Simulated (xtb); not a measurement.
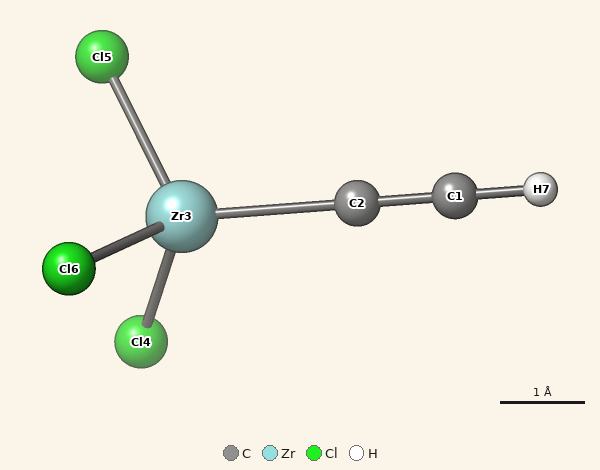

**Figure 1.** The structure as given in the input (ball-and-stick view, seen at a tilt; atoms are numbered from 1 in the order of the input). Sticks mark near contacts.

**C2HCl3Zr: molecular dynamics**

The run: molecular dynamics of C2HCl3Zr. Method and program: GFN2-xTB (xtb 6.7.1).

The geometry was optimised with GFN2-xTB.

**The program's output**
```
* xtb version 6.7.1
   ID    Z sym.   atoms
    1    6 c      1, 2
    2   40 zr     3
    3   17 cl     4-6
    4    1 h      7

           -------------------------------------------------
          |                Calculation Setup                |
           -------------------------------------------------

          program call               : xtb coord --md -I input.inp --gfn 2
          coordinate file            : coord
          omp threads                :                     1

           -------------------------------------------------
          |                 G F N 2 - x T B                 |
           -------------------------------------------------

      * Hamiltonian:
        H0-scaling (s, p, d)           1.850000    2.230000    2.230000
        zeta-weighting                 0.500000
      * Dispersion:
        s8                             2.700000
        a1                             0.520000
        a2                             5.000000
        s9                             5.000000
      * Repulsion:
        kExp                           1.500000    1.000000
        rExp                           1.000000
      * Coulomb:
        alpha                          2.000000
        third order                    shell-resolved
        anisotropic                    true
        a3                             3.000000
        a5                             4.000000
        cn-shift                       1.200000
        cn-exp                         4.000000
        max-rad                        5.000000

          ...................................................
          :                      SETUP                      :
          :.................................................:
          :  # basis functions                  49          :
          :  # atomic orbitals                  45          :
          :  # shells                           17          :
          :  # electrons                        34          :
          :  max. iterations                   250          :
          :  Hamiltonian                  GFN2-xTB          :
          :  restarted?                      false          :
          :  GBSA solvation                  false          :
          :  PC potential                    false          :
          :  electronic temp.          300.0000000     K    :
          :  accuracy                    1.0000000          :
          :  -> integral cutoff          0.2500000E+02      :
          :  -> integral neglect         0.1000000E-07      :
          :  -> SCF convergence          0.1000000E-05 Eh   :
          :  -> wf. convergence          0.1000000E-03 e    :
          :  Broyden damping             0.4000000          :
          :  net charge                          0          :
          :  unpaired electrons                  0          :
          ...................................................

 iter      E             dE          RMSdq      gap      omega  full diag
   1    -20.1922390 -0.201922E+02  0.158E+01    0.99       0.0  T
   2    -20.3025291 -0.110290E+00  0.626E+00    3.56       1.0  T
   3    -20.2952419  0.728722E-02  0.449E+00    2.85       1.0  T
   4    -20.2952701 -0.282309E-04  0.372E+00    2.68       1.0  T
   5    -20.3463214 -0.510513E-01  0.133E+00    2.74       1.0  T
   6    -20.3470701 -0.748708E-03  0.707E-01    2.80       1.0  T
   7    -20.3473258 -0.255710E-03  0.553E-02    2.90       1.0  T
   8    -20.3473351 -0.927242E-05  0.261E-02    2.89       1.4  T
   9    -20.3473360 -0.885454E-06  0.207E-02    2.89       1.8  T
  10    -20.3473363 -0.371333E-06  0.789E-03    2.89       4.8  T
  11    -20.3473365 -0.123949E-06  0.328E-03    2.89      11.5  T
  12    -20.3473365 -0.213886E-07  0.172E-03    2.89      21.9  T
  13    -20.3473365 -0.193372E-08  0.136E-04    2.89     278.6  T
  14    -20.3473365 -0.236078E-10  0.507E-05    2.89     744.8  T

   *** convergence criteria satisfied after 14 iterations ***

         #    Occupation            Energy/Eh            Energy/eV
      -------------------------------------------------------------
         1        2.0000           -1.1035008             -30.0278
       ...           ...                  ...                  ...
        11        2.0000           -0.4522890             -12.3074
        12        2.0000           -0.4487694             -12.2116
        13        2.0000           -0.4487667             -12.2116
        14        2.0000           -0.4441284             -12.0853
        15        2.0000           -0.4433157             -12.0632
        16        2.0000           -0.4433154             -12.0632
        17        2.0000           -0.4350160             -11.8374 (HOMO)
        18                         -0.3288531              -8.9485 (LUMO)
        19                         -0.3288522              -8.9485
        20                         -0.3042331              -8.2786
        21                         -0.3030130              -8.2454
        22                         -0.3030092              -8.2453
       ...                                ...                  ...
        45                          1.1927926              32.4575
      -------------------------------------------------------------
                  HL-Gap            0.1061628 Eh            2.8888 eV
             Fermi-level           -0.3819345 Eh          -10.3930 eV

 SCC (total)                   0 d,  0 h,  0 min,  0.015 sec
 SCC setup                      ...        0 min,  0.000 sec (  0.841%)
 Dispersion                     ...        0 min,  0.000 sec (  0.326%)
 classical contributions        ...        0 min,  0.000 sec (  0.118%)
 integral evaluation            ...        0 min,  0.003 sec ( 19.556%)
 iterations                     ...        0 min,  0.009 sec ( 58.817%)
 molecular gradient             ...        0 min,  0.003 sec ( 19.577%)
 printout                       ...        0 min,  0.000 sec (  0.669%)

         :::::::::::::::::::::::::::::::::::::::::::::::::::::
         ::                     SUMMARY                     ::
         :::::::::::::::::::::::::::::::::::::::::::::::::::::
         :: total energy             -20.180642641383 Eh    ::
         :: gradient norm              0.000087043720 Eh/a0 ::
         :: HOMO-LUMO gap              2.888838029685 eV    ::
         ::.................................................::
         :: SCC energy               -20.347319796981 Eh    ::
         :: -> isotropic ES            0.049499925741 Eh    ::
         :: -> anisotropic ES         -0.005114698478 Eh    ::
         :: -> anisotropic XC          0.006344873442 Eh    ::
         :: -> dispersion             -0.005981964414 Eh    ::
         :: repulsion energy           0.166677155597 Eh    ::
         :: add. restraining           0.000000000000 Eh    ::
         :: total charge               0.000000000000 e     ::
         :::::::::::::::::::::::::::::::::::::::::::::::::::::

           -------------------------------------------------
          |                Property Printout                |
           -------------------------------------------------

    * Orbital Energies and Occupations

         #    Occupation            Energy/Eh            Energy/eV
      -------------------------------------------------------------
         1        2.0000           -1.1035008             -30.0278
       ...           ...                  ...                  ...
         5        2.0000           -0.5747579             -15.6400
         6        2.0000           -0.5267677             -14.3341
         7        2.0000           -0.4717979             -12.8383
         8        2.0000           -0.4632485             -12.6056
         9        2.0000           -0.4632464             -12.6056
        10        2.0000           -0.4522907             -12.3075
        11        2.0000           -0.4522890             -12.3074
        12        2.0000           -0.4487694             -12.2116
        13        2.0000           -0.4487667             -12.2116
        14        2.0000           -0.4441284             -12.0853
        15        2.0000           -0.4433157             -12.0632
        16        2.0000           -0.4433154             -12.0632
        17        2.0000           -0.4350160             -11.8374 (HOMO)
        18                         -0.3288531              -8.9485 (LUMO)
        19                         -0.3288522              -8.9485
        20                         -0.3042331              -8.2786
        21                         -0.3030130              -8.2454
        22                         -0.3030092              -8.2453
        23                         -0.1778900              -4.8406
        24                         -0.1778897              -4.8406
        25                          0.0071349               0.1942
        26                          0.0243938               0.6638
        27                          0.0243948               0.6638
        28                          0.0247482               0.6734
       ...                                ...                  ...
        45                          1.1927926              32.4575
      -------------------------------------------------------------
                  HL-Gap            0.1061628 Eh            2.8888 eV
             Fermi-level           -0.3819345 Eh          -10.3930 eV

     #   Z          covCN         q      C6AA      α(0)
     1   6 c        1.928    -0.053    32.510     9.208
     2   6 c        1.788    -0.189    36.728     9.795
     3  40 zr       3.031     1.132   100.519    24.125
     4  17 cl       0.735    -0.328   109.417    16.000
     5  17 cl       0.735    -0.328   109.417    16.000
     6  17 cl       0.735    -0.328   109.416    16.000
     7   1 h        0.927     0.093     1.851     2.127

 Mol. C6AA /au·bohr⁶  :       2882.812487
 Mol. C8AA /au·bohr⁸  :     152716.450486
 Mol. α(0) /au        :         93.255469

Wiberg/Mayer (AO) data.
largest (>0.10) Wiberg bond orders for each atom

 ---------------------------------------------------------------------------
     #   Z sym  total        # sym  WBO       # sym  WBO       # sym  WBO
 ---------------------------------------------------------------------------
     1   6 c    3.975 --     2 c    2.887     7 h    0.947     3 zr   0.120
     2   6 c    3.910 --     1 c    2.887     3 zr   0.892
     3  40 zr   4.216 --     6 cl   1.059     4 cl   1.059     5 cl   1.059
                             2 c    0.892     1 c    0.120
     4  17 cl   1.187 --     3 zr   1.059
     5  17 cl   1.187 --     3 zr   1.059
     6  17 cl   1.187 --     3 zr   1.059
     7   1 h    0.988 --     1 c    0.947
 ---------------------------------------------------------------------------

Topologies differ in total number of bonds
Writing topology from bond orders to xtbtopo.mol

molecular dipole:
                 x           y           z       tot (Debye)
 q only:        1.218      -0.780       0.170
   full:        0.995      -0.637       0.139       3.024
molecular quadrupole (traceless):
                xx          xy          yy          xz          yz          zz
 q only:       -0.118       0.144       0.016      -0.032       0.021       0.102
  q+dip:        3.637      -4.445      -0.463       0.968      -0.619      -3.173
   full:        1.068      -1.307      -0.136       0.284      -0.181      -0.933

           -------------------------------------------------
          | TOTAL ENERGY              -20.180642641383 Eh   |
          | GRADIENT NORM               0.000087043720 Eh/α |
          | HOMO-LUMO GAP               2.888838029685 eV   |
           -------------------------------------------------
           -------------------------------------------------
          |               Molecular Dynamics                |
           -------------------------------------------------
 trajectories on xtb.trj or xtb.trj.<n>

 MD time /ps        :    0.20
 dt /fs             :    0.10
 SCC accuracy       :    2.00
 temperature /K     :  500.00
 max steps          :  2000
 block length (av.) :  5000
 dumpstep(trj) /fs  :   20.00   200
 dumpstep(coords)/fs: 1000.00 10000
 H atoms mass (amu) :     1
 # deg. of freedom  :    21
 SHAKE off
         time (ps)    <Epot>      Ekin   <T>   T     Etot       error
      0    0.00      0.00000   0.0475    0.    0.   -20.13314   -0.0000
    200    0.02    -20.06828   0.0206  698.  621.   -20.14545    0.0002
    400    0.04    -20.11602   0.0215  630.  647.   -20.14553    0.0002
    600    0.06    -20.13150   0.0073  592.  221.   -20.14552    0.0002
    800    0.08    -20.13929   0.0132  575.  398.   -20.14529   -0.0000
   1000    0.10    -20.14406   0.0153  567.  459.   -20.14521   -0.0001
   1200    0.12    -20.14701   0.0180  555.  542.   -20.14514   -0.0002
   1400    0.14    -20.14859   0.0159  530.  477.   -20.14530   -0.0000
   1600    0.16    -20.14961   0.0183  507.  551.   -20.14546    0.0001
   1800    0.18    -20.15139   0.0225  518.  677.   -20.14552    0.0002
 average properties
 Epot               :  -20.153007580711868
 Epot (accurate SCC):  -20.163049015502484
 Ekin               :   1.7734862535355406E-002
 Etot               :  -20.135272718176513
 T                  :   533.35542243373436
 normal exit of md()

------------------------------------------------------------------------
------------------------------------------------------------------------
 total:
 *  cpu-time:     0 d,  0 h,  0 min, 19.711 sec
 * ratio c/w:     1.000 speedup
 SCF:
 *  cpu-time:     0 d,  0 h,  0 min,  0.015 sec
 * ratio c/w:     0.995 speedup
 MD:
 *  cpu-time:     0 d,  0 h,  0 min, 19.681 sec
 * ratio c/w:     1.000 speedup
```

**Standard error**
```
normal termination of xtb
```

**Trajectory as extended XYZ (Å, eV, eV/Å), 10 frames, from step=0 to step=9**
```
7
Properties=species:S:1:pos:R:3 step=0 time_fs=0.0 energy=-549.14326
C     1.9812   -1.2679    0.2764
C     0.9689   -0.6203    0.1355
Zr   -0.8492    0.5435   -0.1185
Cl   -2.6970   -0.6618   -0.6657
Cl   -0.7594    2.1300   -1.7437
Cl   -1.5109    1.7108    1.7161
H     2.8663   -1.8343    0.3998
7
Properties=species:S:1:pos:R:3 step=1 time_fs=20.0 energy=-548.74730
C     1.8071   -1.4342    0.2920
C     1.1273   -0.4405    0.2995
Zr   -0.8970    0.5519   -0.1525
Cl   -2.5988   -0.7112   -0.5905
Cl   -0.7454    2.2111   -1.7586
Cl   -1.4794    1.6690    1.6895
H     2.3378   -2.3351    0.1177
7
Properties=species:S:1:pos:R:3 step=2 time_fs=40.0 energy=-548.77360
C     1.5105   -1.4912    0.2391
C     1.0627   -0.3568    0.3553
Zr   -0.8462    0.5868   -0.1839
Cl   -2.6149   -0.8473   -0.5504
Cl   -0.7429    2.2572   -1.7440
Cl   -1.4719    1.6561    1.7017
H     2.2632   -2.1965    0.5834
7
Properties=species:S:1:pos:R:3 step=3 time_fs=60.0 energy=-548.38727
C     1.3799   -1.4882    0.3728
C     0.8828   -0.3803    0.2688
Zr   -0.7926    0.6257   -0.2162
Cl   -2.6106   -0.9630   -0.5160
Cl   -0.7518    2.2861   -1.7207
Cl   -1.4813    1.6590    1.7259
H     1.5937   -2.5205    0.0520
7
Properties=species:S:1:pos:R:3 step=4 time_fs=80.0 energy=-548.54133
C     1.2660   -1.7238    0.3554
C     1.0486   -0.5333    0.2819
Zr   -0.8324    0.6646   -0.2330
Cl   -2.5066   -0.9837   -0.4769
Cl   -0.7705    2.3406   -1.7295
Cl   -1.4903    1.6547    1.7165
H     1.9006   -2.4482    0.8986
7
Properties=species:S:1:pos:R:3 step=5 time_fs=100.0 energy=-548.59438
C     1.3122   -1.7838    0.5254
C     0.9236   -0.7167    0.1485
Zr   -0.8609    0.6587   -0.2231
Cl   -2.3540   -0.9373   -0.4448
Cl   -0.8009    2.4087   -1.7628
Cl   -1.5007    1.6498    1.6919
H     1.4843   -2.8689    0.4738
7
Properties=species:S:1:pos:R:3 step=6 time_fs=120.0 energy=-548.66742
C     1.2476   -1.7885    0.5136
C     0.6333   -0.8489    0.0560
Zr   -0.8154    0.6686   -0.2138
Cl   -2.3007   -0.9512   -0.4441
Cl   -0.8444    2.4227   -1.7642
Cl   -1.5208    1.6591    1.6883
H     1.9603   -2.4660    1.0261
7
Properties=species:S:1:pos:R:3 step=7 time_fs=140.0 energy=-548.61305
C     1.2887   -1.7721    0.5669
C     0.5466   -0.9701    0.0032
Zr   -0.7524    0.7163   -0.2196
Cl   -2.3721   -1.0052   -0.4773
Cl   -0.8955    2.3755   -1.7316
Cl   -1.5434    1.6753    1.7027
H     1.9080   -2.5375    1.0606
7
Properties=species:S:1:pos:R:3 step=8 time_fs=160.0 energy=-548.68447
C     1.3347   -1.8036    0.6270
C     0.7153   -0.9555    0.0276
Zr   -0.7223    0.7174   -0.2123
Cl   -2.4509   -0.9666   -0.5226
Cl   -0.9534    2.3391   -1.7300
Cl   -1.5538    1.6818    1.7055
H     1.7969   -2.7507    0.8303
7
Properties=species:S:1:pos:R:3 step=9 time_fs=180.0 energy=-548.79966
C     1.3141   -1.8606    0.5235
C     0.9495   -0.7652    0.1830
Zr   -0.7230    0.6455   -0.1820
Cl   -2.4708   -0.8154   -0.5665
Cl   -1.0150    2.3288   -1.7705
Cl   -1.5452    1.6733    1.6851
H     1.8825   -2.4813    1.1591
```

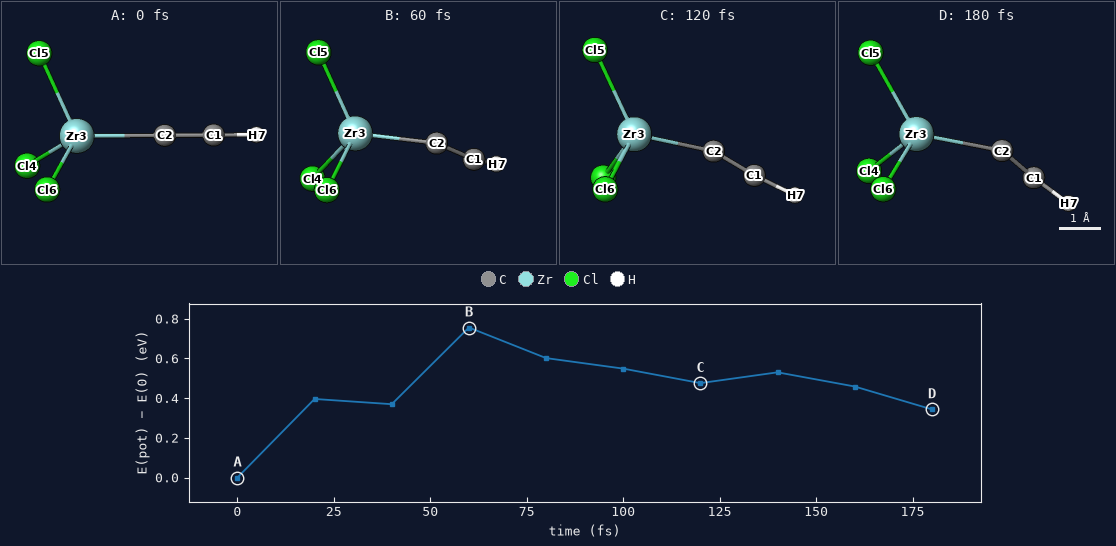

**Figure 2.** Frames of the molecular dynamics (ball-and-stick, seen on its broad side) above the curves, on which the letters mark them. The trajectory kept here has 10 frames over 180 fs. The potential energy ends 0.344 eV above its first value. After an unweighted best fit of the last frame on the first, the root-mean-square displacement is 0.44 Å.

This output came from the following input.

**Input (coord)**
```
$coord
      3.743906500847     -2.395983753413      0.522358095369  c
      1.831031231195     -1.172121526060      0.256133478932  c
     -1.604774322293      1.026990559689     -0.223875853984  zr
     -5.096553563593     -1.250658543800     -1.258085167470  cl
     -1.434982429996      4.025078850930     -3.295058751726  cl
     -2.855187201697      3.232943454010      3.243015694254  cl
      5.416578682799     -3.466249041356      0.755493607364  h
$end
```

**File input.inp**
```
$chrg 0
$spin 0
$md
   temp=500
   time=0.2
   step=0.1
   dump=20
   hmass=1
   shake=0
   nvt=false
$end
```

Command:
```bash
xtb coord --md -I input.inp --gfn 2 > xtb.out 2> xtb.err
```

**Summary**

| quantity | value |
| --- | --- |
| outcome | finished |
| trajectory | 10 frames kept, 180 fs |
| electrons treated | 34 |
| potential energy (first step) | −20.180643 hartree |
| dispersion energy (first step) | −0.005982 hartree |
| basis functions (first step) | 49 |
| hardware | 1 thread of Intel Xeon @ 2.70GHz, 189 GiB of memory available, shared host |
| wall time | 20 s |
| peak memory | 0.071 GiB |

So short a trajectory is not equilibrated.
